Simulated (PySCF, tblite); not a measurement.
**C3H10N2SeSi2: geometry, infrared bands and NMR shifts**

What infrared bands and NMR shifts should C3H10N2SeSi2 (`[H]/N=C\[C@@H]1C[Si@@H]([SeH])N[SiH2]1`) show?

The runs use tblite 0.8.0 and PySCF 2.14.0, with density-fitted response routines of our own; the level of theory stands in each step. All values are computed, except where a source is named. Atoms count from 0, in the outputs and in this text.

## Step 1: The starting structure

18 atoms, charge 0, multiplicity 1; geometry from: force field or distance geometry start.

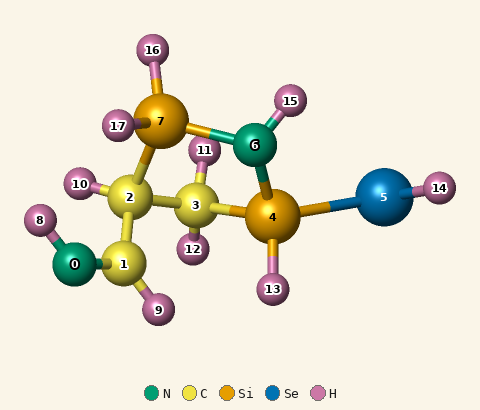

The starting geometry (nitrogen teal, carbon yellow, silicon amber, selenium blue, hydrogen pink), atoms numbered.

## Step 2: Optimising the geometry with GFN2-xTB

What the job is given:

```
{"job": {"kind": "relax", "xc": "GFN2-xTB", "basis": "xTB"}, "charge": 0, "multiplicity": 1}
N      2.333400     1.744200     0.023500
C      1.410100     1.111400    -0.621000
C      1.206600    -0.370300    -0.386400
C     -0.017700    -0.845900    -1.125000
Si    -1.363300     0.231800    -0.459300
Se    -3.441700    -0.599200    -0.902700
N     -1.065300     0.153100     1.298200
Si     0.615300    -0.473400     1.407600
H      2.920500     1.244100     0.697100
H      0.810400     1.659000    -1.302200
H      2.095300    -0.964200    -0.550400
H     -0.229200    -1.883000    -0.734700
H      0.060200    -0.830400    -2.211000
H     -1.285600     1.604900    -0.978300
H     -4.418600     0.174200     0.010200
H     -1.758700    -0.528500     1.722100
H      0.687000    -1.847400     1.887500
H      1.432600     0.425800     2.213100
```

Run with:

```
OMP_NUM_THREADS=1 python probes_run.py task.json out
```

This one command runs all jobs of the session in turn.

Standard output:

```text
step      E/eV     max force
  0    -652.95636    4.141
  1    -653.24439    3.008
  2    -653.39979    1.105
  3    -653.49607    0.596
  4    -653.55731    0.618
  5    -653.59988    0.607
  6    -653.65898    0.580
  7    -653.69587    0.418
  8    -653.73737    0.462
  9    -653.77172    0.424
 10    -653.80770    0.386
 11    -653.83866    0.399
 12    -653.86369    0.364
 13    -653.88554    0.371
 14    -653.89797    0.547
 15    -653.90660    0.465
 16    -653.91339    0.191
 17    -653.92008    0.166
 18    -653.92641    0.271
 19    -653.93299    0.229
 20    -653.93741    0.165
 21    -653.94042    0.134
 22    -653.94347    0.165
 23    -653.94701    0.185
 24    -653.94985    0.131
 25    -653.95178    0.126
 26    -653.95356    0.120
 27    -653.95610    0.206
 28    -653.95948    0.228
 29    -653.96272    0.165
 30    -653.96482    0.117
 31    -653.96619    0.103
 32    -653.96758    0.125
 33    -653.96910    0.133
 34    -653.97077    0.141
 35    -653.97277    0.158
 36    -653.97547    0.145
 37    -653.97918    0.225
 38    -653.98373    0.250
 39    -653.98809    0.191
 40    -653.99147    0.124
 41    -653.99457    0.127
 42    -653.99747    0.112
 43    -653.99947    0.118
 44    -654.00088    0.108
 45    -654.00226    0.105
 46    -654.00400    0.116
 47    -654.00603    0.128
 48    -654.00812    0.098
 49    -654.00962    0.076
 50    -654.01037    0.067
 51    -654.01126    0.087
 52    -654.01217    0.078
 53    -654.01299    0.059
 54    -654.01368    0.061
 55    -654.01431    0.064
 56    -654.01484    0.068
 57    -654.01534    0.056
 58    -654.01592    0.064
 59    -654.01657    0.058
 60    -654.01724    0.077
 61    -654.01803    0.086
 62    -654.01905    0.095
 63    -654.02026    0.091
 64    -654.02143    0.077
 65    -654.02232    0.069
 66    -654.02303    0.062
 67    -654.02371    0.068
 68    -654.02450    0.077
 69    -654.02534    0.077
 70    -654.02600    0.053
 71    -654.02639    0.051
 72    -654.02691    0.065
 73    -654.02755    0.073
 74    -654.02840    0.078
 75    -654.02919    0.087
 76    -654.02968    0.051
 77    -654.02997    0.049
 78    -654.03019    0.062
 79    -654.03050    0.068
 80    -654.03093    0.056
 81    -654.03185    0.056
 82    -654.03226    0.053
 83    -654.03297    0.056
 84    -654.03334    0.051
 85    -654.03365    0.042
 86    -654.03388    0.030
 87    -654.03406    0.033
 88    -654.03420    0.028
 89    -654.03438    0.034
 90    -654.03465    0.034
 91    -654.03492    0.036
 92    -654.03509    0.027
 93    -654.03518    0.022
 94    -654.03528    0.024
 95    -654.03544    0.034
 96    -654.03564    0.034
 97    -654.03580    0.024
 98    -654.03586    0.013
 99    -654.03588    0.013
100    -654.03590    0.011
101    -654.03593    0.011
102    -654.03596    0.009
```

Along the way: (not every step is listed)

```
step  energy from step 0 (eV)  largest force (eV/Å)
   0                   0.0000                4.1410
   1                  -0.2880                3.0079
   2                  -0.4434                1.1054
   3                  -0.5397                0.5958
   4                  -0.6010                0.6179
   5                  -0.6435                0.6074
   6                  -0.7026                0.5802
   7                  -0.7395                0.4178
   8                  -0.7810                0.4615
  16                  -0.9570                0.1914
  24                  -0.9935                0.1315
  32                  -1.0112                0.1248
  40                  -1.0351                0.1244
  48                  -1.0518                0.0978
  56                  -1.0585                0.0681
  64                  -1.0651                0.0773
  72                  -1.0706                0.0649
  80                  -1.0746                0.0555
  88                  -1.0778                0.0284
  96                  -1.0793                0.0338
  97                  -1.0794                0.0241
  98                  -1.0795                0.0132
  99                  -1.0795                0.0127
 100                  -1.0795                0.0110
 101                  -1.0796                0.0114
 102                  -1.0796                0.0095
```

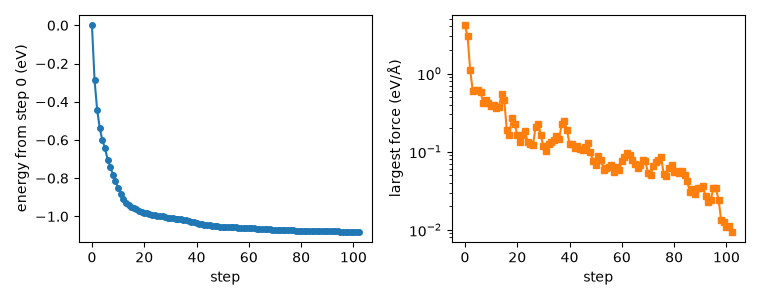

Energy and largest force along the relaxation.

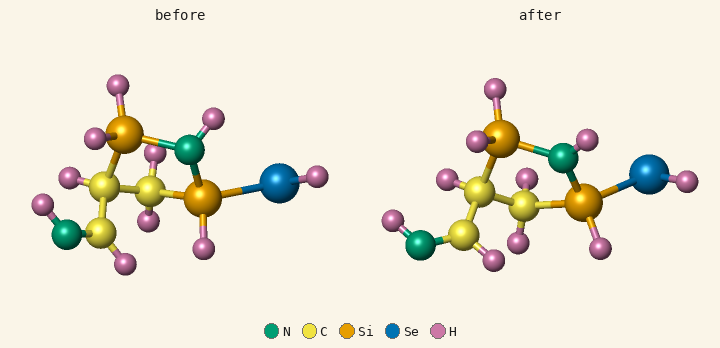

The geometry before (left) and after (right).

Distances of close pairs at the start and the end, largest changes first:

| bond | before (Å) | after (Å) | change (Å) |
| --- | --- | --- | --- |
| Se5–H14 | 1.545 | 1.432 | -0.113 |
| N6–Si7 | 1.797 | 1.733 | -0.064 |
| N6–H15 | 1.061 | 1.005 | -0.056 |
| Si4–N6 | 1.784 | 1.730 | -0.054 |
| C3–Si4 | 1.848 | 1.894 | +0.046 |
| C3–H11 | 1.128 | 1.093 | -0.035 |
| N0–C1 | 1.292 | 1.256 | -0.035 |
| C2–Si7 | 1.892 | 1.921 | +0.029 |

The end geometry stands in the next job.

## Step 3: Vibrational analysis with GFN2-xTB

What the job is given:

```
{"job": {"kind": "ir", "xc": "GFN2-xTB", "basis": "xTB"}, "charge": 0, "multiplicity": 1}
N      2.822931     1.481089    -0.308881
C      1.652132     1.050615    -0.459034
C      1.135435    -0.326727    -0.253480
C     -0.042133    -0.626657    -1.182115
Si    -1.593674     0.158800    -0.431340
Se    -3.411613    -1.177718    -0.860282
N     -1.100573     0.107610     1.226542
Si     0.513883    -0.427111     1.561439
H      3.501627     0.772272    -0.028682
H      0.907619     1.786560    -0.753302
H      1.951274    -1.037876    -0.418142
H     -0.186324    -1.707639    -1.251041
H      0.168120    -0.273160    -2.192120
H     -1.938089     1.523595    -0.831940
H     -4.370116    -0.261509    -0.320276
H     -1.753806     0.250552     1.976369
H      0.558147    -1.804082     2.060519
H      1.176399     0.517704     2.454108
```

Standard output:

```text
mode    cm-1     km/mol
  1      48.1      3.37
  2      60.4      3.94
  3      84.8      0.64
  4      93.8     16.91
  5     105.2      2.56
  6     161.3      5.37
  7     214.1      2.48
  8     288.5     15.59
  9     294.8     18.55
 10     366.1      6.64
 11     381.5     14.17
 12     428.7    108.68
 13     492.9     18.35
 14     527.7     53.28
 15     538.9     15.21
 16     555.4     41.93
 17     575.0      7.02
 18     638.7    155.16
 19     656.9    128.97
 20     693.6    353.71
 21     734.5     48.68
 22     770.0     68.86
 23     788.0    279.14
 24     805.7     43.42
 25     819.0    256.86
 26     915.6    176.42
 27     985.6     17.37
 28    1058.8     25.90
 29    1080.4     25.06
 30    1122.2    144.10
 31    1127.8    195.87
 32    1148.1     20.87
 33    1189.8     84.42
 34    1253.5     40.06
 35    1297.4     16.72
 36    1352.9     51.09
 37    1473.8      3.34
 38    1719.9    304.67
 39    2106.7    335.20
 40    2239.0     26.16
 41    2245.0    605.38
 42    2307.0    290.39
 43    2922.6     40.43
 44    2954.4     37.00
 45    2980.1     19.04
 46    2992.0     68.28
 47    3300.0     34.24
 48    3503.0      1.03
```

The strongest bands and the atoms that carry them (share of the mass-weighted mode):

```
cm⁻¹  km/mol                        atoms
 694   353.7   H13 20 %, C2 20 %, C1 13 %
 788   279.1           H16 33 %, H17 32 %
 819   256.9   Si7 21 %, N6 20 %, C2 12 %
1128   195.9  H15 41 %, N6 20 %, H10 13 %
1720   304.7             C1 59 %, N0 38 %
2107   335.2                     H14 99 %
2245   605.4           H16 69 %, H13 26 %
2307   290.4                     H17 94 %
```

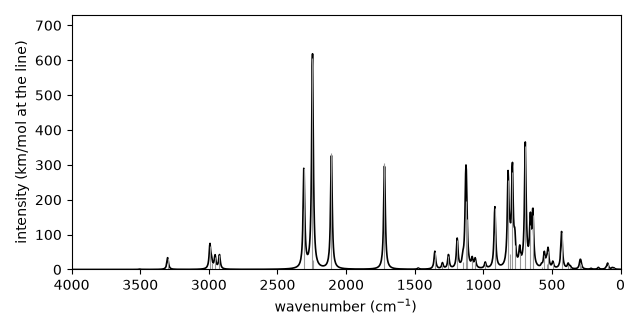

The infrared spectrum from these modes, unscaled. Lines are broadened to a width of 14 cm⁻¹ (Lorentzian).

## Step 4: Shielding tensors: PBE0/pcSseg-1

Settings changed since step 3:

```diff
@@ -1,2 +1,2 @@
-{"job": {"kind": "ir", "xc": "GFN2-xTB", "basis": "xTB"}, "charge": 0, "multiplicity": 1}
+{"job": {"kind": "nmr", "xc": "PBE0", "basis": "pcSseg-1"}, "charge": 0, "multiplicity": 1}
 N      2.822931     1.481089    -0.308881
```

Level: GIAO PBE0/pcSseg-1 NMR shielding, non-relativistic, gas phase.

Standard output:

```text
coarse grid: 70656 points
cycle   1  E = -3209.2507689236  dE = -1.027e-02  |g| = 8.778e-01  |ddm| = 4.113e+00
cycle   2  E = -3209.1767188834  dE =  7.405e-02  |g| = 9.131e-01  |ddm| = 1.420e+00
cycle   3  E = -3209.3307205254  dE = -1.540e-01  |g| = 2.599e-01  |ddm| = 1.022e+00
cycle   4  E = -3209.3438057553  dE = -1.309e-02  |g| = 7.378e-02  |ddm| = 2.423e-01
cycle   5  E = -3209.3449397139  dE = -1.134e-03  |g| = 2.450e-02  |ddm| = 8.566e-02
cycle   6  E = -3209.3450676546  dE = -1.279e-04  |g| = 6.617e-03  |ddm| = 2.768e-02
cycle   7  E = -3209.3450776260  dE = -9.971e-06  |g| = 1.525e-03  |ddm| = 8.103e-03
final grid: 146256 points
cycle   8  E = -3209.3451080754  dE =  3.125e-07  |g| = 1.983e-03  |ddm| = 3.857e-03
cycle   9  E = -3209.3451071718  dE =  9.035e-07  |g| = 2.775e-03  |ddm| = 4.319e-03
cycle  10  E = -3209.3451089512  dE = -1.779e-06  |g| = 2.154e-04  |ddm| = 2.631e-03
cycle  11  E = -3209.3451089599  dE = -8.737e-09  |g| = 3.388e-05  |ddm| = 2.121e-04
cycle  12  E = -3209.3451089602  dE = -2.392e-10  |g| = 5.273e-06  |ddm| = 3.300e-05
converged SCF energy = -3209.3451089602

GIAO shielding tensors (ppm)
atom      isotropic    diamagn.    paramagn.     s11        s22        s33       span
  0 N      -80.737     319.381    -400.117   -378.215    -87.166    223.171    601.385
  1 C        7.219     253.260    -246.041   -113.873     20.342    115.188    229.061
  2 C      148.805     256.475    -107.670    131.898    147.179    167.339     35.441
  3 C      172.056     253.089     -81.033    160.919    168.910    186.339     25.421
  4 Si     341.357     878.541    -537.185    275.709    350.111    398.250    122.541
  5 Se    2105.811    3001.228    -895.417   1915.212   2058.618   2343.602    428.390
  6 N      229.743     326.084     -96.342    202.554    228.841    257.834     55.280
  7 Si     363.435     881.187    -517.752    315.662    362.101    412.543     96.880
  8 H       21.509      33.327     -11.818     11.691     25.164     27.672     15.981
  9 H       23.955      30.815      -6.860     20.354     21.425     30.086      9.732
 10 H       29.610      33.749      -4.139     24.906     28.815     35.108     10.202
 11 H       30.508      31.893      -1.384     24.768     30.301     36.456     11.688
 12 H       30.240      30.941      -0.701     25.021     28.639     37.061     12.039
 13 H       25.546      28.822      -3.276     20.652     24.577     31.407     10.755
 14 H       31.130      29.466       1.664     21.410     25.681     46.299     24.889
 15 H       31.451      31.479      -0.028     22.673     28.839     42.840     20.167
 16 H       26.535      30.070      -3.535     22.589     24.292     32.723     10.134
 17 H       26.883      29.879      -2.996     23.539     24.441     32.670      9.130
```

Wall time 2.9 min (1 thread of Intel Xeon at 2.50GHz, shared host); peak memory 0.99 GiB.

The references, computed at this level on geometries of the same kind, shield at (ppm): 1H TMS 31.72, 13C TMS 186.9, 29Si TMS 349.2, 15N NH3 267.7, 77Se Me2Se 1758. Their shielding less the atom's gives the shift. The references are single molecules in the gas phase, so shifts against H2O, NH3, PH3, H3PO4 or CFCl3 are not on the usual liquid scales and can be off by tens of ppm.

```
atoms                                                     environment  σ (ppm)  δ (ppm)
   C1                                                      C=N carbon      7.2    179.7
   C2                                             sp3 CH bonded to Si    148.8     38.1
   C3                                            sp3 CH2 bonded to Si    172.1     14.9
   H8                                   hydrogen on an imine nitrogen    21.51    10.21
   H9                                        hydrogen on a C=N carbon    23.95     7.76
  H13  hydrogen on a silicon bonded to C, N, Se, in a 5-membered ring    25.55     6.17
  H16      hydrogen on a silicon bonded to C, N, in a 5-membered ring    26.53     5.18
  H17      hydrogen on a silicon bonded to C, N, in a 5-membered ring    26.88     4.83
  H10                              hydrogen on an sp3 CH bonded to Si    29.61     2.11
  H12                             hydrogen on an sp3 CH2 bonded to Si    30.24     1.48
  H11                             hydrogen on an sp3 CH2 bonded to Si    30.51     1.21
  H14                             hydrogen on a selenium bonded to Si    31.13     0.59
  H15     hydrogen on a nitrogen bonded to 2 Si, in a 5-membered ring    31.45     0.27
   N0                                                  imine nitrogen    -80.7    348.5
   N6                nitrogen bonded to 2 Si, H, in a 5-membered ring    229.7     38.0
  Si4             silicon bonded to C, N, Se, H, in a 5-membered ring    341.4      7.8
  Si7               silicon bonded to C, N, 2 H, in a 5-membered ring    363.4    -14.3
  Se5                                        selenium bonded to Si, H     2106     -347
```

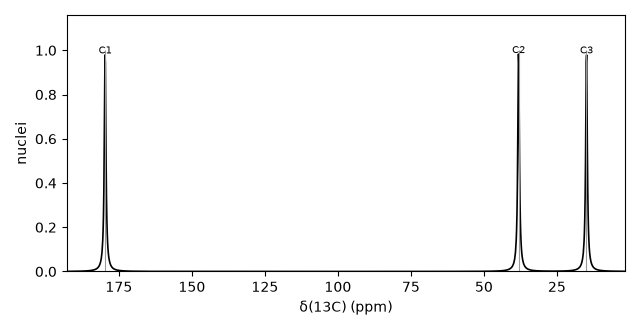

13C lines at the computed shifts, without couplings. Lines are broadened to a width of 0.66 ppm (Lorentzian).

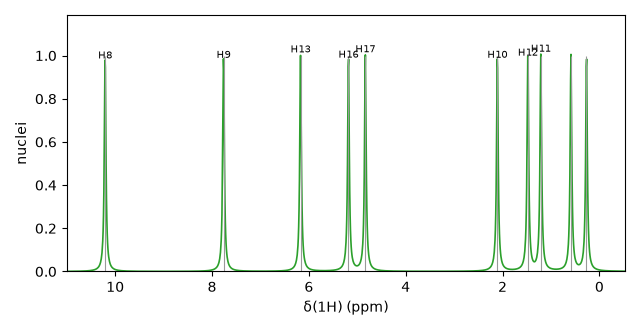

1H lines at the computed shifts, without couplings. Lines are broadened to a width of 0.04 ppm (Lorentzian).

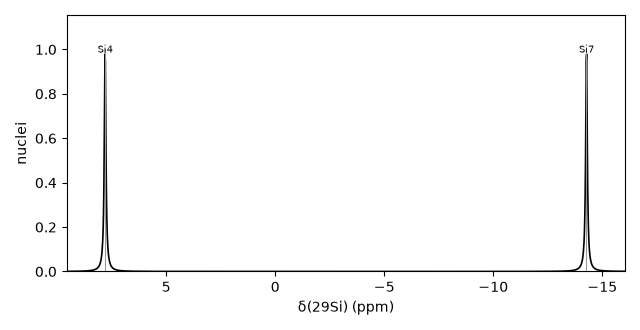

29Si lines at the computed shifts, without couplings. Lines are broadened to a width of 0.09 ppm (Lorentzian).

The run also stored atomic charges by several schemes (e):

| atoms | Mulliken | IAO | Hirshfeld | ESP fit |
| --- | --- | --- | --- | --- |
| N0 | -0.34 | -0.44 | -0.24 | -0.83 |
| C1 | 0.08 | 0.05 | 0.05 | 0.50 |
| C2 | -0.56 | -0.41 | -0.11 | -0.28 |
| C3 | -0.49 | -0.54 | -0.16 | -0.32 |
| Si4 | 0.92 | 0.89 | 0.35 | 0.26 |
| Se5 | -0.45 | -0.25 | -0.11 | -0.31 |
| N6 | -0.82 | -0.94 | -0.33 | -0.70 |
| Si7 | 0.82 | 0.90 | 0.38 | 0.49 |

Mulliken charges:

N0 -0.34; C1 0.08; C2 -0.56; C3 -0.49; Si4 0.92; Se5 -0.45; N6 -0.82; Si7 0.82; H8 0.15; H9 0.12; H10 0.15; H11 0.16; H12 0.16; H13 -0.06; H14 0.12; H15 0.21; H16 -0.10; H17 -0.08

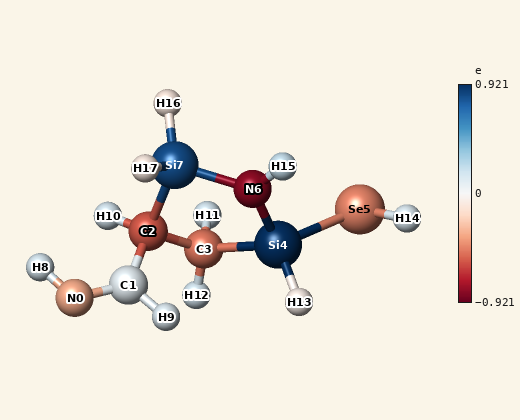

Mulliken charges, as colours on the atoms.

Mayer bond orders: N0–C1 2.05, C1–C2 0.96, C2–C3 0.99, C3–Si4 0.93, Si4–Se5 0.95, Si4–N6 0.97, N6–Si7 0.97, Si7–C2 0.83.

Ring of atoms C2, C3, Si4, N6, Si7: NICS(0) -5.0, NICS(1) -2.8, NICS(1)zz -1.4 ppm (means of both faces).

Orbitals, density, ELF and potential are computed afterwards from the orbital file.

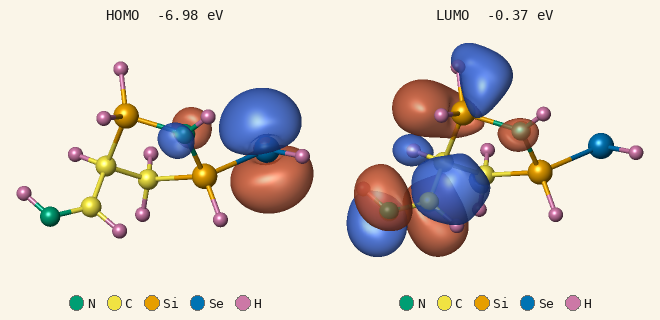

PBE0/pcSseg-1 orbitals near the gap, drawn at the value that encloses 70 % of each; the two colours are the two signs.

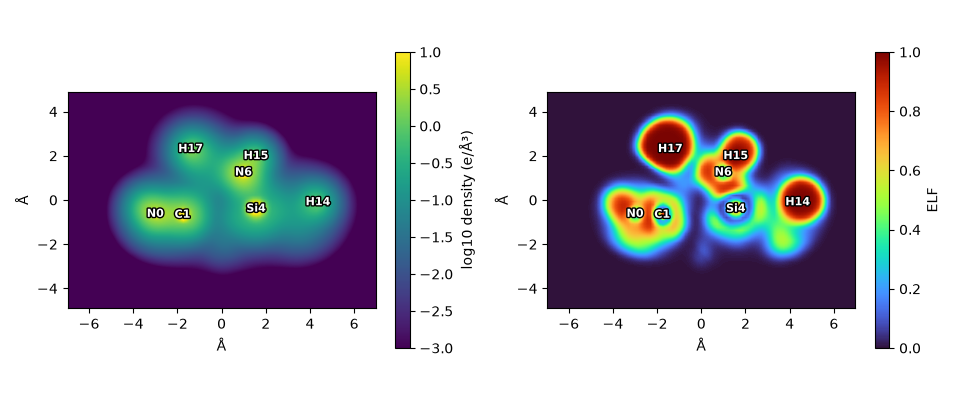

Density (left) and ELF (right) in a plane through or near 7 of the atoms.

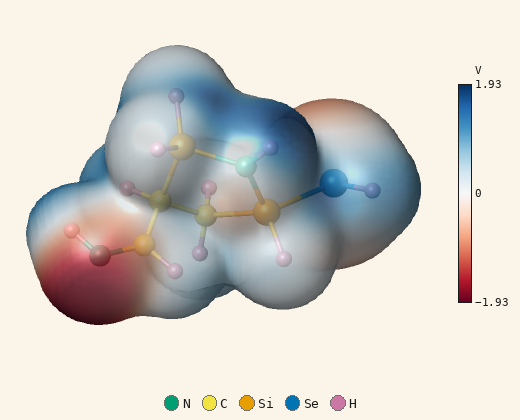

The potential that a unit positive charge feels on the 0.002 e/bohr³ surface, from -1.93 V near N0 to 1.66 V near H15.

## Step 5: Summary of results

```
                                 quantity                                                            value
strongest single infrared mode (GFN2-xTB)                                            2245 cm⁻¹, 605 km/mol
             zero-point energy (GFN2-xTB)                                                    77.8 kcal/mol
   13C shifts against TMS (PBE0/pcSseg-1)                                            179.7, 38.1, 14.9 ppm
    1H shifts against TMS (PBE0/pcSseg-1)  10.21, 7.76, 6.17, 5.18, 4.83, 2.11, 1.48, 1.21, 0.59, 0.27 ppm
   15N shifts against NH3 (PBE0/pcSseg-1)                                                  348.5, 38.0 ppm
  29Si shifts against TMS (PBE0/pcSseg-1)                                                   7.8, -14.3 ppm
77Se shifts against Me2Se (PBE0/pcSseg-1)                                                         -347 ppm
    surface potential, least and greatest                                               -1.93 V and 1.66 V
```

In words: Relaxing lowered the energy by 1.080 eV in 102 steps; the close pair that moved most is Se5–H14, from 1.545 to 1.432 Å. No mode is imaginary among the 48: a minimum at this level. The strongest single mode, at 2245 cm⁻¹, moves mainly H16. GFN2-xTB is a fitted tight-binding method: band positions and strengths are rough. Its intensities can rank the bands wrongly. At PBE0/pcSseg-1: The widest tensor belongs to N0: span 601 ppm, with a paramagnetic part of -400 ppm. By nearest atom (PBE0/pcSseg-1), the HOMO sits on Se5 72 %; H14 10 % and the LUMO on C1 25 %; N0 23 %. Spin-orbit coupling is left out, which matters for shieldings and couplings at and beside the heavy atoms.
